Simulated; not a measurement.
# Ge6Mo2W: one candidate of a structure search, part 2 of 3

Aim: relax a trial structure of Ge6Mo2W and see where it ends.

DFT PBE, scalar-relativistic, plane waves, PAW. Earlier steps stand in the parts before.

**3. Coarse relaxation**

Contents of input.yaml:

```yaml
crystal:
  lattice:
    - [-1.78716194, 1.78716194, 13.22930565]
    - [1.78716194, -1.78716194, 13.22930565]
    - [1.78716194, 1.78716194, -13.22930565]
  atoms:
    - { symbol: Ge, position: [0.1111, 0.1111, 0.0] }
    - { symbol: Ge, position: [0.77776666, 0.77776666, 0.0] }
    - { symbol: Ge, position: [0.44443333, 0.44443333, 0.0] }
    - { symbol: Ge, position: [0.22223334, 0.22223334, 0.0] }
    - { symbol: Ge, position: [0.8889, 0.8889, 0.0] }
    - { symbol: Ge, position: [0.55556667, 0.55556667, 0.0] }
    - { symbol: Mo, position: [0.66666667, 0.66666667, 0.0] }
    - { symbol: Mo, position: [0.33333333, 0.33333333, 0.0] }
    - { symbol: W, position: [0.0, 0.0, 0.0] }
basis:
  ecutwfc: 420
kpoints:
  mp_grid: { grid: [6, 6, 6] }
hamiltonian:
  xc: pbe
scf:
  occupations: { method: gaussian, width: 0.1 }
  lower_state_search: "off"
output:
  forces: true
  stress: true
  eigenvalues: true
relax:
  adjacent_minimum: "off"
  f_tol: 0.04
  max_steps: 70
  cell: { stress_tol: 0.4 }
```

Launch:

```bash
> dft run input.yaml --threads 4 --pin off --max-ram 8192MiB --backend cpu --events-out ev --progress --plain --runs-dir out
```

Output:

```text
Warning: RAYON_NUM_THREADS=4 ignored (pool sized by the plan → 4); use --threads N
basis.fft_grid_basis auto: the FFT boxes are laid along the combinations [[1, 0, 1], [0, 1, 1], [0, 0, 1]] of the cell's own vectors, 3.574, 3.574 and 13.469 Å long. The dense box has 24×24×96 points. Along the cell's own vectors, as sized, it would have 96×96×96, 16.00 times as many. Of the 16 symmetry operations that the crystal satisfies within crystal.symmetry.tolerance (time reversal apart; of a slab, those that keep its plane) the dense box along the cell's own vectors carries 16, and the one as laid loses 12 of those. basis.fft_grid_basis: typed keeps the cell's own vectors: state it where this run's energies or levels are differenced outside the engine with another run's, or held beside a run that keeps those vectors.
Engine: dft, x86_64-unknown-linux-gnu
[... 5 set-up lines as earlier in the session ...]
  parameter kappa = 0.804
  parameter beta = 0.06672455060314922
  exchange = pbe_x(kappa = kappa, mu = beta*pi^2/3)
  correlation = pbe_c(beta = beta)
Crystal: 9 atoms, lattice volume = 169.015 Å³
Basis set: ecut = 420 eV, 3277 PW (Γ), FFT grids on a1+a3, a2+a3, a3, exchange–correlation on 48×48×192 points (8 copies of the dense FFT grid, shifted against one another)
Bands: 76, of which v1, the nominal top of the filled ones, is band 63 counted from 1 (62 counted from 0)
Symmetry: 16 space group operations
Space group: I4/mmm (ITA 139), of the structure as read, at distance tolerance 5.5e-5 Å
k-points: 30 of 216
Non-local potential: Ge, projectors of the file, l = 0: 2, l = 1: 2, l = 2: 3, l = 3: 1
Non-local potential: Mo, projectors of the file, l = 0: 3, l = 1: 2, l = 2: 2, l = 3: 1
Non-local potential: W, projectors of the file, l = 0: 3, l = 1: 2, l = 2: 2, l = 3: 1
PAW form: soft (Blöchl's): semilocal exchange-correlation on the pseudo side does not see the compensation charge
PAW one-centre angular grid: Ge, 590 points (default); XC on 64 Gauss nodes
PAW one-centre angular grid: Mo, 590 points (default); XC on 64 Gauss nodes
PAW one-centre angular grid: W, 590 points (default); XC on 64 Gauss nodes
Initial density: superposition of atomic densities (neutral atoms: chi_scale 0, normalization atom), corrected by the library's trained network
Initial wavefunctions: pseudopotential atomic-orbital guess
Functional: x = pbe(κ = 0.804, μ = 0.2195149727645171), c = pbe(β = 0.06672455060314922)
SCF iter   1: F=—  HF=-46064.863254 eV  |F-HF|=—  |Δ(HF+E_count)|=         —  Δρ=2.88e-3  dr2=1.40e-2  ethr=1.77e-3  ⟨swp⟩=5.7  Hψ=9174  notcnv=0  defer=1
preconditioner: auto → Kerker (q_TF=auto, 2.598 Å⁻¹)  [metal: Δε(μ)=0.011 eV  Ē_g=18.218 eV  σ=0.100 eV  W_gap=0.06  n_scr=54 (ndim 8)  ℏωp=28.8 eV  f_vac=0.000  D(μ)=5.26/eV (n_scr^D=32)]
SCF iter   2: F=—  HF=-46064.863848 eV  |F-HF|=—  |Δ(HF+E_count)|=   5.94e-4  Δρ=1.68e-3  dr2=5.95e-3  ethr=1.11e-5  ⟨swp⟩=1.3  Hψ=2650  notcnv=0  defer=2
SCF iter   3: F=—  HF=-46064.863857 eV  |F-HF|=—  |Δ(HF+E_count)|=   8.83e-6  Δρ=2.57e-4  dr2=3.58e-4  ethr=4.72e-6  ⟨swp⟩=2.0  Hψ=2667  notcnv=0  defer=2
SCF iter   4: F=—  HF=-46064.863819 eV  |F-HF|=—  |Δ(HF+E_count)|=   3.74e-5  Δρ=7.98e-5  dr2=3.76e-5  ethr=2.84e-7  ⟨swp⟩=2.9  Hψ=4043  notcnv=0  defer=2
SCF iter   5: F=—  HF=-46064.863758 eV  |F-HF|=—  |Δ(HF+E_count)|=   6.10e-5  Δρ=4.70e-5  dr2=1.01e-5  ethr=2.99e-8  ⟨swp⟩=2.0  Hψ=3607  notcnv=0  defer=2
SCF iter   6: F=—  HF=-46064.863755 eV  |F-HF|=—  |Δ(HF+E_count)|=   2.96e-6  Δρ=1.52e-5  dr2=2.16e-6  ethr=8.04e-9  ⟨swp⟩=2.0  Hψ=3419  notcnv=0  defer=2
SCF iter   7: F=—  HF=-46064.863755 eV  |F-HF|=—  |Δ(HF+E_count)|=   4.13e-8  Δρ=5.47e-6  dr2=1.26e-7  ethr=1.71e-9  ⟨swp⟩=1.6  Hψ=2179  notcnv=0  defer=2
SCF iter   8: F=-46064.863755 eV  HF=-46064.863755 eV  |F-HF|=1.14e-8  |Δ(HF+E_count)|=   4.00e-9  Δρ=1.27e-6  dr2=1.34e-8  ethr=7.94e-11  ⟨swp⟩=7.7  Hψ=7994  notcnv=0
SCF 1 converged in 8 iterations: F = -46064.863755 eV  dr2 = 1.34e-8
relax step   1: F+E_penalty+E_count = -46064.86375509 eV  Δ(F+E_penalty+E_count) = +0.000e0 eV  max|allowed force component| = 8.109e-1 eV/Å  Δτ_max = 0.0000 Å  P = -20.858 GPa  Ω = 169.015 Å³  (8 SCF iters, dr2 threshold 1.00e-7 eV, accepted)
Crystal: 9 atoms, lattice volume = 145.948 Å³
Basis set: ecut = 420 eV, 2859 PW (Γ), FFT grids on a1+a3, a2+a3, a3, exchange–correlation on 48×48×192 points (8 copies of the dense FFT grid, shifted against one another)
Initial density: handed on by an earlier stage of this run
Initial wavefunctions: those handed on with the density
iter 1 solved again at ethr=1.47e-4 eV; its pass at ethr=3.10e-3 eV (dr2=1.86e-1 eV) is discarded
SCF iter   1: F=—  HF=-46067.233426 eV  |F-HF|=—  |Δ(HF+E_count)|=         —  Δρ=8.22e-3  dr2=1.87e-1  ethr=1.47e-4  ⟨swp⟩=1.1  Hψ=9764  notcnv=0
preconditioner: auto → Kerker (q_TF=auto, 2.662 Å⁻¹)  [metal: Δε(μ)=0.016 eV  Ē_g=18.908 eV  σ=0.100 eV  W_gap=0.09  n_scr=54 (ndim 8)  ℏωp=31.0 eV  f_vac=0.000  D(μ)=3.14/eV (n_scr^D=14)]
SCF iter   2: F=—  HF=-46067.228743 eV  |F-HF|=—  |Δ(HF+E_count)|=   4.68e-3  Δρ=4.97e-3  dr2=1.07e-1  ethr=1.47e-4  ⟨swp⟩=1.0  Hψ=2280  notcnv=0
SCF iter   3: F=—  HF=-46067.222994 eV  |F-HF|=—  |Δ(HF+E_count)|=   5.75e-3  Δρ=9.93e-4  dr2=1.29e-2  ethr=8.49e-5  ⟨swp⟩=1.6  Hψ=2312  notcnv=0
SCF iter   4: F=—  HF=-46067.222513 eV  |F-HF|=—  |Δ(HF+E_count)|=   4.81e-4  Δρ=5.58e-4  dr2=1.16e-3  ethr=1.02e-5  ⟨swp⟩=2.3  Hψ=3347  notcnv=0
SCF iter   5: F=—  HF=-46067.222098 eV  |F-HF|=—  |Δ(HF+E_count)|=   4.15e-4  Δρ=2.50e-4  dr2=2.34e-4  ethr=9.19e-7  ⟨swp⟩=2.0  Hψ=3272  notcnv=0
SCF iter   6: F=—  HF=-46067.222090 eV  |F-HF|=—  |Δ(HF+E_count)|=   8.56e-6  Δρ=5.25e-5  dr2=8.88e-6  ethr=1.86e-7  ⟨swp⟩=1.1  Hψ=2287  notcnv=0
SCF iter   7: F=-46067.222089 eV  HF=-46067.222090 eV  |F-HF|=2.26e-7  |Δ(HF+E_count)|=   1.80e-7  Δρ=1.38e-5  dr2=4.86e-7  ethr=7.14e-10  ⟨swp⟩=4.8  Hψ=9316  notcnv=0
SCF 2 converged in 7 iterations: F = -46067.222089 eV  dr2 = 4.86e-7
relax step   2: F+E_penalty+E_count = -46067.22208935 eV  Δ(F+E_penalty+E_count) = -2.358e0 eV  max|allowed force component| = 8.970e-2 eV/Å  Δτ_max = 0.0511 Å  P = -7.527 GPa  Ω = 145.948 Å³  energy of the carried Pulay correction = +5.629e-3 eV  (7 SCF iters, dr2 threshold 9.00e-7 eV, accepted)
Crystal: 9 atoms, lattice volume = 134.533 Å³
Basis set: ecut = 420 eV, 2669 PW (Γ), FFT grids on a1+a3, a2+a3, a3, exchange–correlation on 48×48×192 points (8 copies of the dense FFT grid, shifted against one another)
iter 1 solved again at ethr=1.28e-4 eV; its pass at ethr=3.10e-3 eV (dr2=1.62e-1 eV) is discarded
SCF iter   1: F=—  HF=-46067.339151 eV  |F-HF|=—  |Δ(HF+E_count)|=         —  Δρ=4.53e-3  dr2=1.62e-1  ethr=1.28e-4  ⟨swp⟩=1.3  Hψ=9933  notcnv=0
preconditioner: auto → Kerker (q_TF=auto, 2.699 Å⁻¹)  [metal: Δε(μ)=0.015 eV  Ē_g=19.342 eV  σ=0.100 eV  W_gap=0.09  n_scr=42 (ndim 8)  ℏωp=32.3 eV  f_vac=0.000  D(μ)=2.88/eV (n_scr^D=14)]
SCF iter   2: F=—  HF=-46067.335825 eV  |F-HF|=—  |Δ(HF+E_count)|=   3.33e-3  Δρ=2.78e-3  dr2=8.67e-2  ethr=1.28e-4  ⟨swp⟩=1.0  Hψ=2280  notcnv=0
SCF iter   3: F=—  HF=-46067.331038 eV  |F-HF|=—  |Δ(HF+E_count)|=   4.79e-3  Δρ=7.41e-4  dr2=4.93e-3  ethr=6.88e-5  ⟨swp⟩=1.1  Hψ=2282  notcnv=0
SCF iter   4: F=—  HF=-46067.330737 eV  |F-HF|=—  |Δ(HF+E_count)|=   3.01e-4  Δρ=3.64e-4  dr2=7.83e-4  ethr=3.91e-6  ⟨swp⟩=2.1  Hψ=3284  notcnv=0
SCF iter   5: F=—  HF=-46067.330607 eV  |F-HF|=—  |Δ(HF+E_count)|=   1.30e-4  Δρ=1.52e-4  dr2=1.35e-4  ethr=6.22e-7  ⟨swp⟩=2.0  Hψ=3297  notcnv=0
SCF iter   6: F=—  HF=-46067.330599 eV  |F-HF|=—  |Δ(HF+E_count)|=   8.76e-6  Δρ=3.79e-5  dr2=3.07e-6  ethr=1.07e-7  ⟨swp⟩=1.4  Hψ=2296  notcnv=0
SCF iter   7: F=-46067.330598 eV  HF=-46067.330598 eV  |F-HF|=1.67e-7  |Δ(HF+E_count)|=   5.71e-7  Δρ=9.64e-6  dr2=2.48e-7  ethr=7.14e-10  ⟨swp⟩=6.2  Hψ=8400  notcnv=0
SCF 3 converged in 7 iterations: F = -46067.330598 eV  dr2 = 2.48e-7
relax step   3: F+E_penalty+E_count = -46067.33059800 eV  Δ(F+E_penalty+E_count) = -1.085e-1 eV  max|allowed force component| = 7.820e-2 eV/Å  Δτ_max = 0.0240 Å  P = +5.245 GPa  Ω = 134.533 Å³  energy of the carried Pulay correction = +8.733e-3 eV  (7 SCF iters, dr2 threshold 9.00e-7 eV, accepted)
[... 12 lines left out ...]
relax step   4: F+E_penalty+E_count = -46067.41018279 eV  Δ(F+E_penalty+E_count) = -7.958e-2 eV  max|allowed force component| = 2.868e-2 eV/Å  Δτ_max = 0.0094 Å  P = -0.365 GPa  Ω = 138.910 Å³  energy of the carried Pulay correction = +7.515e-3 eV  (7 SCF iters, dr2 threshold 9.00e-7 eV, accepted)
[... 11 lines left out ...]
relax step   5: F+E_penalty+E_count = -46067.41163876 eV  Δ(F+E_penalty+E_count) = -1.456e-3 eV  max|allowed force component| = 7.451e-3 eV/Å  Δτ_max = 0.0011 Å  P = -0.021 GPa  Ω = 138.595 Å³  energy of the carried Pulay correction = +7.602e-3 eV  (6 SCF iters, dr2 threshold 9.00e-7 eV, accepted)
Basis set: ecut = 420 eV, 2725 PW (Γ), FFT grids on a1+a3, a2+a3, a3, exchange–correlation on 48×48×180 points (8 copies of the dense FFT grid, shifted against one another)
Initial wavefunctions: pseudopotential atomic-orbital guess (no wavefunctions were taken with the density)
iter 1 solved again at ethr=1.62e-8 eV; its pass at ethr=3.10e-3 eV (dr2=2.05e-5 eV) is discarded
SCF iter   1: F=—  HF=-46067.404233 eV  |F-HF|=—  |Δ(HF+E_count)|=         —  Δρ=2.39e-4  dr2=1.20e-5  ethr=1.62e-8  ⟨swp⟩=3.1  Hψ=15445  notcnv=0
preconditioner: auto → Kerker (q_TF=auto, 2.685 Å⁻¹)  [metal: Δε(μ)=0.024 eV  Ē_g=19.199 eV  σ=0.100 eV  W_gap=0.13  n_scr=46 (ndim 8)  ℏωp=31.9 eV  f_vac=0.000  D(μ)=2.84/eV (n_scr^D=14)]
SCF iter   2: F=—  HF=-46067.404196 eV  |F-HF|=—  |Δ(HF+E_count)|=   3.66e-5  Δρ=1.61e-4  dr2=1.09e-5  ethr=9.56e-9  ⟨swp⟩=2.0  Hψ=3701  notcnv=0
SCF iter   3: F=—  HF=-46067.404200 eV  |F-HF|=—  |Δ(HF+E_count)|=   4.10e-6  Δρ=6.04e-5  dr2=1.72e-6  ethr=8.62e-9  ⟨swp⟩=2.4  Hψ=4166  notcnv=0
SCF iter   4: F=—  HF=-46067.404200 eV  |F-HF|=—  |Δ(HF+E_count)|=   5.02e-7  Δρ=8.85e-6  dr2=6.95e-8  ethr=1.37e-9  ⟨swp⟩=3.0  Hψ=4424  notcnv=0
iter 5 did not close the SCF: its close was put off for the readings that it lacked (scf_convergence_deferred on its scf_iter line)
SCF iter   5: F=-46067.404200 eV  HF=-46067.404200 eV  |F-HF|=2.33e-9  |Δ(HF+E_count)|=   3.13e-8  Δρ=1.28e-6  dr2=3.36e-9  ethr=5.51e-11  ⟨swp⟩=2.0  Hψ=3784  notcnv=0
SCF iter   6: F=-46067.404200 eV  HF=-46067.404200 eV  |F-HF|=4.58e-10  |Δ(HF+E_count)|=  2.91e-10  Δρ=2.83e-7  dr2=4.93e-10  ethr=2.67e-12  ⟨swp⟩=2.1  Hψ=7622  notcnv=0
SCF 6 converged in 6 iterations: F = -46067.404200 eV  dr2 = 4.93e-10
relax step   6: F+E_penalty+E_count = -46067.40419985 eV  Δ(F+E_penalty+E_count) = +7.439e-3 eV  max|allowed force component| = 7.520e-3 eV/Å  Δτ_max = 0.0000 Å  P = -0.029 GPa  Ω = 138.595 Å³  stress off target by 6.89e-2 GPa  SCF on the basis re-selected at this cell (its energy is not comparable with the rows above)  (6 SCF iters)
basis re-selected at this cell: Δ(F+E_penalty+E_count) = +7.439e-3 eV, ΔP = -0.008 GPa vs the last step (what re-selecting the basis moved, of the pressure what is left beyond the Pulay correction that the steps carried, after the strain that the cell walked since its last selection, with what the two solves' SCF thresholds leave and, on support functions, any second-order correction that the steps lacked; it is no measure of the basis error at this ecutwfc). The dense FFT grid was sized anew with the basis: this SCF ran on 24×24×90 points, the steps before it on 24×24×96, so part of this shift can come from that change (see relax.cell in the input reference). This SCF's stress stands 6.89e-2 GPa from its target on what of the cell is left free (relax.cell.stress_tol is 4.00e-1 GPa) and its largest allowed force component is 7.52e-3 eV/Å (relax.f_tol is 4.00e-2 eV/Å): within both
SCF converged after 6 iterations
Free energy (F): -46067.404200 eV
Harris-Foulkes:  -46067.404200 eV  (|F-HF|=4.58e-10)
Internal energy: -46067.389985 eV  (E = F + TS)
E sigma→0 (E₀):  -46067.397092 eV
Entropy (-TS):   -0.014215 eV (-1.579 meV/atom)
Fermi energy:    16.825896 eV
--- Per-component energies (eV) ---
  E_band       = -597.476422
  E_kinetic    = 2010.632405
  E_local      = -13938.529798  (includes V_loc(G=0)·N_el)
  E_nonlocal   = 2801.213778
  E_hartree    = 5957.716072
  E_xc         = -1092.876161
  E_vxc        = -1092.522959  (∫ρ·V_xc dr)
  E_paw        = -27086.950966  (= ΣΔE_a)
  E_vpaw       = -2293.704219  (= ΣTr[D̂ρ^β])
  E_aug_tail   = 0.002050  (compensation charges beyond the density's cutoff)
  E_ewald      = -14718.597365
  E_smearing   = -0.014215  (= −TS)
  E_closure    = -0.000000  (closes the sum)
  Σ components = -46067.404200   (vs F -46067.404200, Δ=0.00e0)
--- Forces (eV/Å), atoms counted from 1 ---
  atom   1  Ge    -0.00000000    -0.00000000     0.00472446
  atom   2  Ge    -0.00000000    -0.00000000     0.00014799
  atom   3  Ge    -0.00000000    -0.00000000    -0.00251872
  atom   4  Ge     0.00000000    -0.00000000    -0.00014799
  atom   5  Ge     0.00000000    -0.00000000    -0.00472446
  atom   6  Ge     0.00000000     0.00000000     0.00251872
  atom   7  Mo     0.00000000     0.00000000    -0.00752014
  atom   8  Mo     0.00000000     0.00000000     0.00752014
  atom   9  W      0.00000000     0.00000000     0.00000000
  max |Σ_I F_I| component: 4.45e-18 eV/Å
--- Stress (GPa, compression-positive) ---
       -0.009038      -0.000000       0.000000
       -0.000000      -0.009038       0.000000
       -0.000000       0.000000      -0.068863
  P = ⅓ Tr σ = -0.0290 GPa (-0.290 kbar)
--- Band table (eV; the first three rows and the last of 30) ---
  k-point 0: bands = ["-57.1575", "-44.0462", "-44.0461", "-21.4137", "-21.3932", "-21.3932", "-18.1593", "-18.1546", "-18.1197", "-18.1197", "-18.1197", "-18.1197", "-7.9179", "-7.9153", "-7.8868", "-7.8833", "-7.8804", "-7.8762", "-7.8717", "-7.8717", "-7.8698", "-7.8660", "-7.8660", "-7.8633", "-7.8558", "-7.8336", "-7.8336", "-7.8042", "-7.7970", "-7.7956", "-7.7956", "-7.7915", "-7.7801", "-7.7669", "-7.7669", "-7.7626", "-7.7590", "-7.7580", "-7.7580", "-7.7540", "-7.7475", "-7.7460", "3.2791", "4.2834", "4.3703", "7.3529", "7.5740", "10.9071", "11.9957", "13.9667", "14.1231", "14.2525", "14.5375", "14.5375", "15.2813", "15.3121", "15.3480", "15.3480", "15.3911", "15.3911", "17.2094", "17.2244", "17.5761", "17.6187", "17.6187", "17.6674", "17.7755", "17.7755", "17.8475", "19.4155", "20.3164", "20.3164", "20.3516", "21.7280", "21.7280", "21.8991"]
  k-point 1: bands = ["-57.1554", "-44.0412", "-44.0411", "-21.4256", "-21.4233", "-21.4061", "-18.1575", "-18.1574", "-18.1542", "-18.1542", "-18.1492", "-18.1457", "-7.9091", "-7.9066", "-7.8952", "-7.8892", "-7.8856", "-7.8817", "-7.8801", "-7.8672", "-7.8672", "-7.8605", "-7.8572", "-7.8528", "-7.8462", "-7.8419", "-7.8277", "-7.8081", "-7.8036", "-7.7952", "-7.7914", "-7.7863", "-7.7811", "-7.7780", "-7.7756", "-7.7599", "-7.7560", "-7.7527", "-7.7504", "-7.7493", "-7.7425", "-7.7394", "4.0668", "5.0055", "5.0650", "7.9145", "8.0735", "11.1522", "11.5152", "13.1514", "13.2043", "13.2272", "13.3150", "13.5369", "14.3954", "15.1445", "15.1462", "15.1836", "15.2030", "15.2287", "15.6462", "15.8198", "15.8613", "17.6731", "17.6977", "18.0043", "18.1056", "18.2528", "19.8921", "20.2295", "20.3243", "20.4063", "20.5310", "20.6779", "21.5846", "21.5969"]
  k-point 2: bands = ["-57.1513", "-44.0312", "-44.0312", "-21.4854", "-21.4831", "-21.3921", "-18.2259", "-18.2256", "-18.2227", "-18.2225", "-18.1311", "-18.1299", "-7.9184", "-7.8958", "-7.8910", "-7.8875", "-7.8848", "-7.8827", "-7.8816", "-7.8608", "-7.8572", "-7.8549", "-7.8543", "-7.8386", "-7.8214", "-7.8083", "-7.8074", "-7.8059", "-7.8034", "-7.7993", "-7.7920", "-7.7888", "-7.7822", "-7.7754", "-7.7734", "-7.7708", "-7.7651", "-7.7583", "-7.7498", "-7.7485", "-7.7472", "-7.7315", "6.0587", "6.8194", "6.8583", "8.4136", "8.4501", "10.5889", "11.2543", "11.5364", "11.8721", "11.9600", "12.7042", "13.0531", "13.9733", "14.1026", "14.3369", "14.6940", "14.7159", "14.7455", "15.0452", "15.2420", "15.2687", "16.8485", "16.9539", "18.0162", "18.1925", "19.4559", "19.5907", "19.6718", "19.7190", "19.8005", "20.2931", "20.3559", "20.8458", "21.8122"]
  k-point 29: bands = ["-57.1575", "-44.0462", "-44.0461", "-21.4137", "-21.3932", "-21.3932", "-18.1593", "-18.1546", "-18.1197", "-18.1197", "-18.1197", "-18.1197", "-7.9313", "-7.8874", "-7.8853", "-7.8825", "-7.8800", "-7.8783", "-7.8768", "-7.8763", "-7.8763", "-7.8701", "-7.8631", "-7.8545", "-7.8545", "-7.8440", "-7.8440", "-7.7963", "-7.7923", "-7.7847", "-7.7847", "-7.7815", "-7.7802", "-7.7800", "-7.7775", "-7.7775", "-7.7631", "-7.7585", "-7.7548", "-7.7548", "-7.7461", "-7.7381", "3.4303", "3.7032", "5.0737", "6.3515", "9.2150", "9.3272", "13.8056", "13.8177", "13.9559", "14.1595", "14.2264", "14.7259", "14.7259", "14.7696", "14.7696", "15.2478", "16.3406", "16.3406", "16.4058", "16.4058", "17.2098", "17.2240", "17.5762", "17.8876", "17.9540", "19.1068", "19.1068", "19.3116", "19.3116", "19.5217", "20.8811", "21.6378", "22.0445", "22.2464"]
--- Relaxed structure (5 steps of the walk, 5 accepted, 1 SCFs on fresh bases) ---
  F+E_penalty+E_count = -46067.40419985 eV   max|allowed force component| = 7.520e-3 eV/Å   (the final SCF, on the basis selected at the relaxed cell)
  cell:  # Å, volume = 138.5946 Å³
    - [-1.6691979927911642, 1.6691979927911642, 12.435710033092525]
    - [1.6691979927911642, -1.6691979927911642, 12.435710033092525]
    - [1.6691979927911642, 1.6691979927911642, -12.435710033092525]
  atoms:
    - { symbol: Ge, position: [0.1129408551125073, 0.1129408551125073, -3.319770374056306e-35] }
    - { symbol: Ge, position: [0.7793427760301075, 0.7793427760301075, -9.126251083572087e-34] }
    - { symbol: Ge, position: [0.44577881928764773, 0.44577881928764773, -2.3824792925898597e-34] }
    - { symbol: Ge, position: [0.22065722396989235, 0.22065722396989235, -1.2988708862331584e-33] }
    - { symbol: Ge, position: [0.8870591448874927, 0.8870591448874927, -5.315187627076907e-34] }
    - { symbol: Ge, position: [0.5542211807123523, 0.5542211807123523, -2.3259536879057368e-34] }
    - { symbol: Mo, position: [0.666571049055247, 0.666571049055247, 4.365320883279462e-34] }
    - { symbol: Mo, position: [0.33342895094475294, 0.33342895094475294, 6.0175155850732954e-34] }
    - { symbol: W, position: [1.9395916984872334e-19, 1.939591698487234e-19, 1.03695473014402e-34] }
```

Run time: 40 s. Hardware: 4 threads of Intel Xeon at 2.70GHz, shared host; peak memory 0.84 GiB.

Step by step:

| step | E - E(step 1) (eV/cell) | largest force component (eV/Å) | pressure (GPa) | volume (Å³) |
| --- | --- | --- | --- | --- |
| 1 | 0.0000 | 0.8109 | -20.86 | 169.01 |
| 2 | -2.3583 | 0.0897 | -7.53 | 145.95 |
| 3 | -2.4668 | 0.0782 | 5.25 | 134.53 |
| 4 | -2.5464 | 0.0287 | -0.36 | 138.91 |
| 5 | -2.5479 | 0.0075 | -0.02 | 138.59 |
| 6 | -2.5404 | 0.0075 | -0.03 | 138.59 |

Step 1 is the start. Step 6 repeats the geometry before it on a plane-wave basis chosen anew for that cell, so its energy need not be comparable with the rows above.

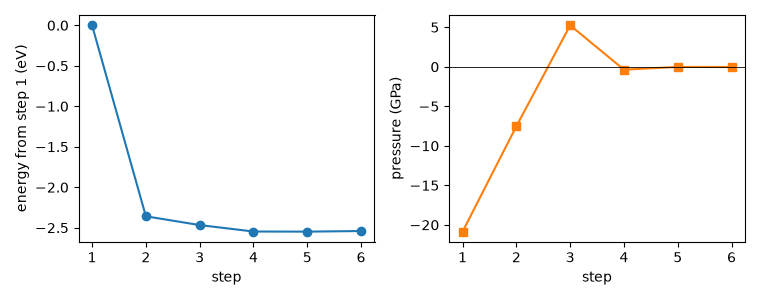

Energy and pressure along the relaxation.

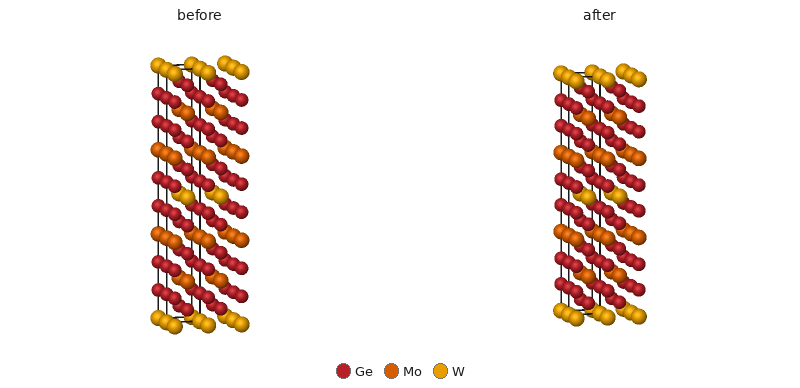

Before and after, at one scale.

Lengths and angles in the start's conventional setting:

|  | before | after | change |
| --- | --- | --- | --- |
| a (Å) | 3.574 | 3.338 | -6.6 % |
| b (Å) | 3.574 | 3.338 | -6.6 % |
| c (Å) | 26.459 | 24.871 | -6.0 % |
| volume (Å³/atom) | 18.78 | 15.40 | -18.0 % |
| shortest distance (Å) | 2.923 | 2.679 | -8.4 % |
| space group (0.01 Å) | I4/mmm | I4/mmm | same |

Forces and stress were held to the start's 16 operations: a distortion of lower symmetry was not tested.

(Continued in part 3 of 3.)
